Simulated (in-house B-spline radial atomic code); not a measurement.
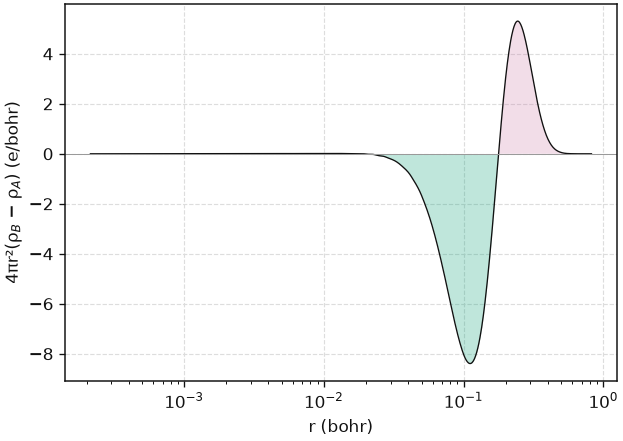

The Pu⁸⁶⁺ ion was computed in two configurations: [He] 2s1 2p4 3d1 (open shells shared over both j by 2j + 1); [He] 2s1 2p4 4d1 (open shells shared over both j by 2j + 1). All numbers are computed, not measured: Dirac-Hartree-Fock, average of configuration, Fermi nucleus, basis-set limit (an in-house B-spline radial code).

The plot shows the radial density of run B less that of run A; on the logarithmic r axis, areas aren't charges.

Which run is A and which is B? Where does the charge move?

Answer. A is [He] 2s1 2p4 3d1 (open shells shared over both j by 2j + 1); B is [He] 2s1 2p4 4d1 (open shells shared over both j by 2j + 1). B holds 0.70 electrons more than A where the difference is positive (most at r = 0.24 bohr) and 0.70 electrons fewer where it is negative (most at r = 0.11 bohr), with no net change. The energy of B less that of A is 5153 eV.

Of two timed runs behind this, the shorter took 0.22 s of wall time and the longer 0.24 s, on one thread (processor not recorded).
